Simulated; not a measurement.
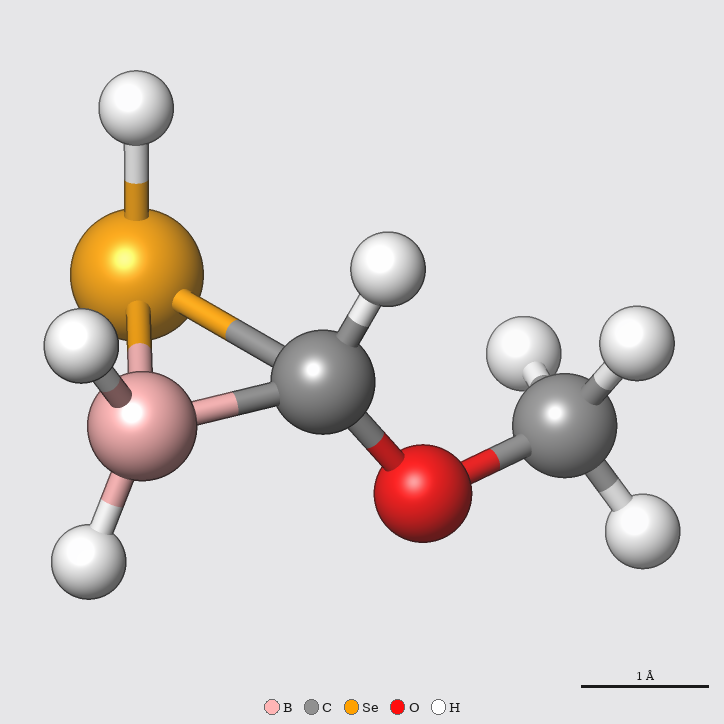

Starting geometry of the run.

The calculation was set up as follows.

```yaml
crystal:
  periodic: [false, false, false]
  atoms:
    - {symbol: B, position_ang: [-0.184862, 1.405886, 1.233588]}
    - {symbol: C, position_ang: [-0.309015, 0.409220, 0.062942]}
    - {symbol: Se, position_ang: [0.353299, -0.600621, 1.881292]}
    - {symbol: O, position_ang: [0.599036, 0.334796, -0.912062]}
    - {symbol: C, position_ang: [0.557238, -0.836649, -1.705240]}
    - {symbol: H, position_ang: [-1.183087, 1.734656, 1.802679]}
    - {symbol: H, position_ang: [0.814311, 2.060235, 1.296657]}
    - {symbol: H, position_ang: [-1.242963, -0.115970, -0.154658]}
    - {symbol: H, position_ang: [-0.991315, -1.050448, 2.265635]}
    - {symbol: H, position_ang: [1.247105, -0.686885, -2.533566]}
    - {symbol: H, position_ang: [0.869760, -1.701248, -1.110628]}
    - {symbol: H, position_ang: [-0.452507, -1.008071, -2.092640]}
basis:
  gaussian: {orbitals: "6-31G*"}
magnetization: {spin_polarized: true, initial_magnetization: 0}
hamiltonian: {xc: {name: revPBE}, dispersion: d3bj}
md: {timestep: 0.5 fs, n_steps: 30, ensemble: nvt_nose_hoover, temperature: 1500, initial_velocities: maxwell_boltzmann, seed: 242}
```

Command:

```sh
dft run in.yaml --threads 4 --pin off --events-out ev --progress --plain --max-ram 10444MiB
```

What the program printed (its end):

```
mean field -70244.54371666 eV, -2581.4393681256 hartree, gradient 1.5e-5 eV, S^2 0.000000; 1 other end points of the search recorded, 0 dependent functions left out
the calculation of the forces begins
reference -70244.54375585 eV, -2581.4393695658 hartree; 33, 33 occupied and 76, 76 virtual orbitals, 1294 factors
md step    30: t =    15.00 fs  T =   760.6 K  F+E_penalty+E_count = -70245.16023313 eV  E_kin = 0.983090 eV  conserved = -70244.18711468 eV  (33 SCF iters, 3 dispersion substeps)
Total energy: -70245.16027232 eV, -2581.4620261279 hartree
Atom 0 at    -0.154164     1.452800     1.186030 Å, force    -3.082519    -0.858220     0.365315 eV/Å
Atom 1 at    -0.415576     0.455334     0.010406 Å, force    -0.212751    -1.614218    -2.140847 eV/Å
Atom 2 at     0.362408    -0.611210     1.950944 Å, force     0.363218     0.472830    -0.505962 eV/Å
Atom 3 at     0.601607     0.259299    -0.940981 Å, force    -1.182991     0.616748     0.747181 eV/Å
Atom 4 at     0.597373    -0.779012    -1.920754 Å, force    -2.456688    -1.656900    -1.057742 eV/Å
Atom 5 at    -1.274895     1.806043     1.708851 Å, force     1.342582    -0.257478    -0.316544 eV/Å
Atom 6 at     0.776937     2.129456     1.174741 Å, force     1.229316     0.638987     0.131591 eV/Å
Atom 7 at    -1.499315    -0.011669    -0.325441 Å, force     2.465335     0.808460     0.904216 eV/Å
Atom 8 at    -0.944439    -1.164416     2.307336 Å, force    -0.647357    -0.010256     0.231695 eV/Å
Atom 9 at     1.449729    -0.555877    -2.591193 Å, force    -0.259148    -0.062275     0.139513 eV/Å
Atom 10 at     0.733918    -1.839095    -1.448367 Å, force    -0.209757     1.567962    -0.502032 eV/Å
Atom 11 at    -0.472766    -0.843647    -2.646235 Å, force     2.650762     0.354359     2.003615 eV/Å
Dipole moment:    -0.186161    -0.497195    -0.452144 e Å
```

Self-consistency was reached.

Time and hardware: the run behind this (12 atoms in its input) took 25 s of wall time on 4 threads of AMD EPYC 9R45. The host was shared with other jobs. The program was a development build.
